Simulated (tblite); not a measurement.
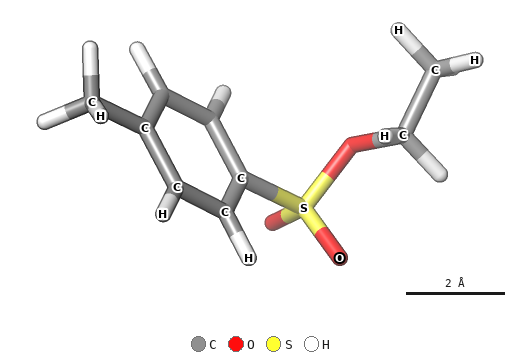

Fig. 1: The starting structure (stick view, seen at a tilt).

# Geometry relaxation of C9H12O3S (part 1 of 3)

C9H12O3S, computed with GFN2-xTB geometry optimisation, gas phase (tblite 0.8.0).

The input:
```
{"job": {"kind": "relax", "xc": "GFN2-xTB", "basis": "xTB"}, "charge": 0, "multiplicity": 1}
C      3.882400     0.744000     0.504300
C      2.941800    -0.437800     0.639600
O      2.363400    -0.704900    -0.616700
S      1.165900    -1.809100    -0.712400
O      1.310800    -2.733700     0.410100
O      1.096500    -2.295000    -2.073500
C     -0.309300    -0.859900    -0.434200
C     -1.237400    -1.269300     0.526000
C     -2.379500    -0.500800     0.742200
C     -2.591600     0.684300     0.021600
C     -3.838100     1.491800     0.230200
C     -1.652400     1.073200    -0.945500
C     -0.509400     0.308800    -1.164300
H      3.331400     1.626900     0.154900
H      4.353500     0.986900     1.460700
H      4.652700     0.540400    -0.231300
H      2.166800    -0.211600     1.383600
H      3.507800    -1.322100     0.976800
H     -1.092800    -2.184100     1.098100
H     -3.110200    -0.824500     1.482800
H     -3.653800     2.558300     0.038600
H     -4.628200     1.143300    -0.437300
H     -4.180600     1.413700     1.273800
H     -1.812500     1.974800    -1.532100
H      0.216300     0.621000    -1.920600
```

The first line tells a small driver script what to run in tblite; the rest is the geometry in Å.

Hardware: 2 CPU threads, shared host.

Launch command:
```bash
OMP_NUM_THREADS=2 python <driver script> task.json out
```

What the program printed:
```
step      E/eV     max force
  0   -1111.07098    1.519
  1   -1111.14241    0.816
  2   -1111.16803    0.610
  3   -1111.18744    0.425
  4   -1111.19233    0.278
  5   -1111.19589    0.260
  6   -1111.20019    0.147
  7   -1111.20159    0.095
  8   -1111.20224    0.058
  9   -1111.20322    0.076
 10   -1111.20387    0.089
 11   -1111.20492    0.087
 12   -1111.20564    0.073
 13   -1111.20651    0.078
 14   -1111.20752    0.092
 15   -1111.20856    0.085
 16   -1111.20927    0.080
 17   -1111.20971    0.063
 18   -1111.21005    0.039
 19   -1111.21049    0.052
 20   -1111.21097    0.064
 21   -1111.21145    0.051
 22   -1111.21190    0.041
 23   -1111.21233    0.040
 24   -1111.21276    0.042
 25   -1111.21328    0.058
 26   -1111.21398    0.071
 27   -1111.21493    0.068
 28   -1111.21608    0.068
 29   -1111.21726    0.069
 30   -1111.21825    0.068
 31   -1111.21899    0.071
 32   -1111.21953    0.055
 33   -1111.21989    0.034
 34   -1111.22012    0.028
 35   -1111.22028    0.029
 36   -1111.22045    0.033
 37   -1111.22066    0.031
 38   -1111.22090    0.036
 39   -1111.22115    0.036
 40   -1111.22140    0.039
 41   -1111.22168    0.035
 42   -1111.22201    0.040
 43   -1111.22237    0.052
 44   -1111.22274    0.053
 45   -1111.22313    0.049
 46   -1111.22359    0.044
 47   -1111.22413    0.055
 48   -1111.22466    0.050
 49   -1111.22511    0.046
 50   -1111.22548    0.044
 51   -1111.22579    0.041
 52   -1111.22605    0.039
 53   -1111.22630    0.042
 54   -1111.22660    0.050
 55   -1111.22702    0.048
 56   -1111.22757    0.066
 57   -1111.22815    0.056
 58   -1111.22864    0.050
 59   -1111.22905    0.054
 60   -1111.22950    0.052
 61   -1111.23026    0.059
 62   -1111.23084    0.049
 63   -1111.23164    0.062
 64   -1111.23251    0.072
 65   -1111.23353    0.107
 66   -1111.23454    0.071
 67   -1111.23531    0.119
 68   -1111.23618    0.060
 69   -1111.23711    0.061
 70   -1111.23811    0.067
 71   -1111.23877    0.068
 72   -1111.23935    0.045
 73   -1111.23981    0.056
 74   -1111.24022    0.066
 75   -1111.24073    0.082
 76   -1111.24127    0.038
 77   -1111.24155    0.037
 78   -1111.24178    0.027
 79   -1111.24192    0.027
 80   -1111.24210    0.029
 81   -1111.24230    0.033
 82   -1111.24251    0.038
 83   -1111.24270    0.047
 84   -1111.24290    0.044
 85   -1111.24312    0.035
 86   -1111.24329    0.022
 87   -1111.24339    0.020
 88   -1111.24348    0.027
 89   -1111.24357    0.031
 90   -1111.24369    0.031
 91   -1111.24384    0.025
 92   -1111.24401    0.028
 93   -1111.24417    0.028
 94   -1111.24434    0.027
 95   -1111.24458    0.031
 96   -1111.24489    0.039
 97   -1111.24520    0.045
 98   -1111.24549    0.046
 99   -1111.24580    0.042
100   -1111.24614    0.041
101   -1111.24644    0.037
102   -1111.24670    0.038
103   -1111.24688    0.026
104   -1111.24704    0.024
105   -1111.24717    0.019
```

Trajectory as extended XYZ (Å, eV, eV/Å), 24 frames, from step=0 to step=105:
```
25
Properties=species:S:1:pos:R:3:forces:R:3 step=0 energy=-1111.07098
C     3.8824    0.7440    0.5043   -0.0160   0.6330  -0.0960
C     2.9418   -0.4378    0.6396    0.2550  -0.1860   0.3460
O     2.3634   -0.7049   -0.6167   -0.4470  -0.2730  -0.4200
S     1.1659   -1.8091   -0.7124   -0.0060  -0.9750   0.4000
O     1.3108   -2.7337    0.4101    0.0330   0.7430  -1.3240
O     1.0965   -2.2950   -2.0735    0.4260   0.3200   1.1740
C    -0.3093   -0.8599   -0.4342   -0.5450   0.5820   0.4060
C    -1.2374   -1.2693    0.5260   -0.0170   0.2210  -0.2270
C    -2.3795   -0.5008    0.7422    0.1820   0.2070  -0.2220
C    -2.5916    0.6843    0.0216    0.1800  -0.2540  -0.1980
C    -3.8381    1.4918    0.2302    0.1040   0.3630   0.4640
C    -1.6524    1.0732   -0.9455    0.0160  -0.3020   0.2500
C    -0.5094    0.3088   -1.1643   -0.0560  -0.0590  -0.0370
H     3.3314    1.6269    0.1549    0.0920  -0.2320   0.1390
H     4.3535    0.9869    1.4607   -0.1430  -0.1590  -0.1720
H     4.6527    0.5404   -0.2313    0.0660  -0.1150  -0.0070
H     2.1668   -0.2116    1.3836   -0.0710  -0.1210  -0.0930
H     3.5078   -1.3221    0.9768   -0.2370   0.0790  -0.0380
H    -1.0928   -2.1841    1.0981    0.1780   0.2920  -0.2910
H    -3.1102   -0.8245    1.4828    0.2110   0.1430  -0.2340
H    -3.6538    2.5583    0.0386   -0.0610  -0.3700  -0.0980
H    -4.6282    1.1433   -0.4373    0.0640   0.0560   0.1140
H    -4.1806    1.4137    1.2738    0.0270  -0.1150  -0.4300
H    -1.8125    1.9748   -1.5321    0.0030  -0.2040   0.2020
H     0.2163    0.6210   -1.9206   -0.2360  -0.2730   0.3930
25
Properties=species:S:1:pos:R:3:forces:R:3 step=1 energy=-1111.14241
C     3.8821    0.7531    0.5029    0.0460   0.0500  -0.0780
C     2.9455   -0.4405    0.6446    0.0170   0.0980  -0.1000
O     2.3570   -0.7088   -0.6227   -0.2280  -0.2160  -0.0170
S     1.1658   -1.8230   -0.7067   -0.3590   0.7240  -0.1150
O     1.3113   -2.7231    0.3912    0.2030  -0.3870   0.0240
O     1.1026   -2.2905   -2.0568    0.3410  -0.0500   0.3110
C    -0.3171   -0.8516   -0.4284    0.0590   0.2030   0.1710
C    -1.2377   -1.2662    0.5228   -0.1340   0.1190  -0.0270
C    -2.3769   -0.4979    0.7391    0.0380   0.0670  -0.0550
C    -2.5890    0.6807    0.0187   -0.1020  -0.0200  -0.0490
C    -3.8366    1.4970    0.2369    0.1480  -0.0470   0.0160
C    -1.6522    1.0689   -0.9419    0.0540  -0.0660   0.0090
C    -0.5102    0.3080   -1.1648   -0.1520  -0.0140   0.0440
H     3.3327    1.6236    0.1569   -0.0660   0.0240   0.0330
H     4.3515    0.9846    1.4583   -0.0780  -0.0840  -0.0680
H     4.6536    0.5388   -0.2314    0.0190  -0.0590   0.0220
H     2.1657   -0.2133    1.3822   -0.0630  -0.1180  -0.0800
H     3.5044   -1.3209    0.9763   -0.1070  -0.0590   0.0060
H    -1.0902   -2.1799    1.0939    0.1690   0.2630  -0.2650
H    -3.1072   -0.8225    1.4795    0.1930   0.1420  -0.2210
H    -3.6546    2.5531    0.0372   -0.0010  -0.1140  -0.1010
H    -4.6273    1.1441   -0.4357    0.1440   0.0970   0.1850
H    -4.1802    1.4121    1.2677   -0.0370  -0.1100  -0.1170
H    -1.8124    1.9718   -1.5292    0.0020  -0.2260   0.2170
H     0.2129    0.6171   -1.9150   -0.1070  -0.2160   0.2540
25
Properties=species:S:1:pos:R:3:forces:R:3 step=2 energy=-1111.16803
C     3.8828    0.7561    0.5014    0.0050  -0.1240  -0.0790
C     2.9467   -0.4397    0.6443   -0.0690   0.0930  -0.1720
O     2.3519   -0.7131   -0.6245   -0.0840  -0.0500   0.0840
S     1.1602   -1.8154   -0.7070   -0.1850   0.4260   0.3950
O     1.3145   -2.7263    0.3867    0.1120  -0.1880  -0.0820
O     1.1094   -2.2901   -2.0477    0.2390  -0.1020  -0.0970
C    -0.3182   -0.8464   -0.4243    0.0870   0.1100   0.1230
C    -1.2398   -1.2635    0.5215   -0.0470   0.1000  -0.0280
C    -2.3757   -0.4961    0.7374   -0.0300   0.0690  -0.0380
C    -2.5899    0.6794    0.0173   -0.0740   0.0380  -0.0360
C    -3.8340    1.4976    0.2388    0.1160  -0.1230  -0.0900
C    -1.6513    1.0667   -0.9409   -0.0560  -0.0110   0.0220
C    -0.5127    0.3075   -1.1642   -0.1090  -0.0270   0.0740
H     3.3320    1.6231    0.1579   -0.0930   0.0980  -0.0050
H     4.3497    0.9827    1.4566   -0.0430  -0.0540  -0.0140
H     4.6542    0.5375   -0.2311    0.0250  -0.0370   0.0060
H     2.1645   -0.2156    1.3807   -0.0460  -0.1000  -0.0830
H     3.5019   -1.3216    0.9762   -0.0830  -0.0580  -0.0050
H    -1.0870   -2.1748    1.0888    0.1620   0.1730  -0.1940
H    -3.1035   -0.8198    1.4752    0.1070   0.1030  -0.1360
H    -3.6549    2.5499    0.0353    0.0320  -0.0100  -0.0950
H    -4.6249    1.1458   -0.4325    0.1110   0.0740   0.1450
H    -4.1806    1.4100    1.2643   -0.0460  -0.1030   0.0070
H    -1.8124    1.9676   -1.5251   -0.0090  -0.1360   0.1490
H     0.2104    0.6128   -1.9097   -0.0200  -0.1600   0.1480
25
Properties=species:S:1:pos:R:3:forces:R:3 step=3 energy=-1111.18744
C     3.8834    0.7572    0.4976   -0.0890  -0.1510  -0.0500
C     2.9465   -0.4371    0.6405   -0.1130  -0.0320  -0.1240
O     2.3440   -0.7188   -0.6250    0.0840   0.1990   0.1620
S     1.1508   -1.8012   -0.6945    0.0890  -0.1470  -0.3890
O     1.3203   -2.7314    0.3761    0.0130  -0.1830   0.2230
O     1.1228   -2.2915   -2.0393    0.0670   0.1770   0.2580
C    -0.3185   -0.8371   -0.4162    0.0810  -0.0050   0.0740
C    -1.2428   -1.2579    0.5190    0.0200   0.0870   0.0130
C    -2.3749   -0.4920    0.7343   -0.0420   0.0330  -0.0450
C    -2.5921    0.6786    0.0144   -0.0190   0.0550   0.0110
C    -3.8283    1.4958    0.2394    0.0150  -0.0500  -0.0580
C    -1.6521    1.0637   -0.9385   -0.1110   0.0110   0.0100
C    -0.5179    0.3062   -1.1618   -0.0180   0.0170   0.0690
H     3.3292    1.6247    0.1591   -0.0520   0.0860  -0.0270
H     4.3467    0.9792    1.4543   -0.0170  -0.0340   0.0190
H     4.6555    0.5350   -0.2307    0.0390  -0.0160  -0.0380
H     2.1620   -0.2206    1.3768   -0.0310  -0.0450  -0.0720
H     3.4967   -1.3234    0.9759   -0.0750  -0.0030  -0.0440
H    -1.0793   -2.1649    1.0783    0.1380   0.0040  -0.0530
H    -3.0968   -0.8143    1.4673   -0.0720   0.0220   0.0380
H    -3.6544    2.5460    0.0307    0.0670   0.0670  -0.0660
H    -4.6196    1.1494   -0.4254   -0.0110  -0.0060   0.0050
H    -4.1822    1.4050    1.2604   -0.0170  -0.0780   0.0870
H    -1.8126    1.9598   -1.5171   -0.0380   0.0600   0.0000
H     0.2071    0.6039   -1.9000    0.0930  -0.0690  -0.0050
25
Properties=species:S:1:pos:R:3:forces:R:3 step=4 energy=-1111.19233
C     3.8822    0.7552    0.4965   -0.0650  -0.0360  -0.0300
C     2.9449   -0.4372    0.6383   -0.0680  -0.0520  -0.0240
O     2.3444   -0.7166   -0.6228    0.0130   0.1440   0.0300
S     1.1511   -1.8019   -0.6974    0.1340  -0.1320   0.2040
O     1.3210   -2.7341    0.3777   -0.0160  -0.0240   0.0300
O     1.1252   -2.2894   -2.0355    0.0570   0.0470  -0.1140
C    -0.3175   -0.8362   -0.4144    0.0860   0.0050   0.0240
C    -1.2427   -1.2561    0.5188    0.0180   0.0460   0.0460
C    -2.3755   -0.4911    0.7333   -0.0370   0.0030  -0.0120
C    -2.5925    0.6793    0.0142   -0.0240   0.0260   0.0240
C    -3.8275    1.4949    0.2386   -0.0250   0.0320   0.0190
C    -1.6539    1.0636   -0.9381   -0.0350   0.0140  -0.0290
C    -0.5187    0.3063   -1.1606    0.0070   0.0320   0.0420
H     3.3282    1.6261    0.1588   -0.0130   0.0200  -0.0100
H     4.3461    0.9784    1.4544   -0.0390  -0.0490  -0.0190
H     4.6562    0.5345   -0.2312    0.0180  -0.0160  -0.0290
H     2.1613   -0.2217    1.3754   -0.0410  -0.0330  -0.0540
H     3.4952   -1.3236    0.9753   -0.0760   0.0010  -0.0470
H    -1.0766   -2.1639    1.0765    0.1220   0.0080  -0.0420
H    -3.0971   -0.8134    1.4670   -0.0680   0.0210   0.0310
H    -3.6534    2.5465    0.0294    0.0550   0.0210  -0.0490
H    -4.6192    1.1497   -0.4246   -0.0340  -0.0200  -0.0210
H    -4.1826    1.4034    1.2612    0.0070  -0.0640   0.0300
H    -1.8131    1.9598   -1.5162   -0.0400   0.0670  -0.0090
H     0.2080    0.6021   -1.8991    0.0670  -0.0620   0.0100
25
Properties=species:S:1:pos:R:3:forces:R:3 step=5 energy=-1111.19589
C     3.8805    0.7537    0.4954   -0.0200   0.0130  -0.0170
C     2.9430   -0.4382    0.6368   -0.0210  -0.0070   0.0280
O     2.3445   -0.7133   -0.6213   -0.0500   0.0640  -0.0540
S     1.1532   -1.8037   -0.6960    0.1040  -0.0590   0.2310
O     1.3213   -2.7364    0.3792   -0.0020  -0.0020  -0.0010
O     1.1277   -2.2875   -2.0349    0.0570   0.0190  -0.1310
C    -0.3153   -0.8355   -0.4129    0.0420   0.0120   0.0290
C    -1.2426   -1.2543    0.5196    0.0540   0.0270   0.0260
C    -2.3763   -0.4906    0.7326   -0.0400  -0.0150   0.0240
C    -2.5933    0.6801    0.0145   -0.0050   0.0130   0.0030
C    -3.8274    1.4951    0.2387   -0.0510   0.0510   0.0300
C    -1.6551    1.0637   -0.9385   -0.0110   0.0180  -0.0260
C    -0.5191    0.3069   -1.1593    0.0490   0.0200   0.0140
H     3.3274    1.6271    0.1586    0.0020  -0.0170  -0.0040
H     4.3451    0.9770    1.4539   -0.0500  -0.0550  -0.0390
H     4.6569    0.5339   -0.2319   -0.0190  -0.0120  -0.0090
H     2.1602   -0.2230    1.3737   -0.0580  -0.0220  -0.0260
H     3.4929   -1.3238    0.9741   -0.0600  -0.0220  -0.0400
H    -1.0729   -2.1629    1.0746    0.1000   0.0070  -0.0240
H    -3.0983   -0.8125    1.4671   -0.0520   0.0220   0.0150
H    -3.6520    2.5470    0.0277    0.0390  -0.0040  -0.0290
H    -4.6195    1.1496   -0.4244   -0.0290  -0.0140  -0.0170
H    -4.1827    1.4014    1.2620    0.0150  -0.0430   0.0030
H    -1.8141    1.9608   -1.5157   -0.0370   0.0560  -0.0100
H     0.2096    0.5998   -1.8982    0.0400  -0.0510   0.0230
25
Properties=species:S:1:pos:R:3:forces:R:3 step=6 energy=-1111.20019
C     3.8778    0.7519    0.4929    0.0230   0.0510   0.0040
C     2.9397   -0.4391    0.6349    0.0260   0.0520   0.0560
O     2.3424   -0.7074   -0.6205   -0.0910  -0.0390  -0.1090
S     1.1577   -1.8061   -0.6913    0.0160   0.0220   0.0920
O     1.3226   -2.7416    0.3820    0.0300   0.0280  -0.0180
O     1.1343   -2.2834   -2.0340    0.0440   0.0080  -0.0470
C    -0.3115   -0.8332   -0.4088    0.0180   0.0300  -0.0090
C    -1.2410   -1.2502    0.5209    0.0220  -0.0050   0.0500
C    -2.3785   -0.4898    0.7319    0.0270  -0.0280   0.0280
C    -2.5946    0.6815    0.0146   -0.0020  -0.0250   0.0040
C    -3.8282    1.4963    0.2394   -0.0520   0.0330   0.0110
C    -1.6576    1.0640   -0.9392    0.0760   0.0050  -0.0320
C    -0.5188    0.3081   -1.1567    0.0440   0.0160   0.0060
H     3.3260    1.6283    0.1581    0.0180  -0.0580  -0.0040
H     4.3419    0.9732    1.4521   -0.0430  -0.0450  -0.0330
H     4.6573    0.5325   -0.2331   -0.0650  -0.0080   0.0100
H     2.1566   -0.2258    1.3702   -0.0750   0.0040   0.0200
H     3.4876   -1.3249    0.9714   -0.0320  -0.0490  -0.0310
H    -1.0642   -2.1605    1.0703    0.0600  -0.0020   0.0180
H    -3.1007   -0.8100    1.4670   -0.0450   0.0070   0.0110
H    -3.6488    2.5472    0.0242    0.0070  -0.0190   0.0090
H    -4.6200    1.1494   -0.4238   -0.0260  -0.0020  -0.0140
H    -4.1826    1.3969    1.2629    0.0190   0.0010  -0.0150
H    -1.8165    1.9629   -1.5145   -0.0270   0.0340  -0.0150
H     0.2125    0.5943   -1.8953    0.0290  -0.0130   0.0080
```

Time and hardware: the GFN2-xTB geometry optimisation behind this (25 atoms in its input) needed 1.1 s of wall time on 2 threads of Arm Neoverse V1, with a peak memory of 0.17 GiB. The machine was shared with other jobs.
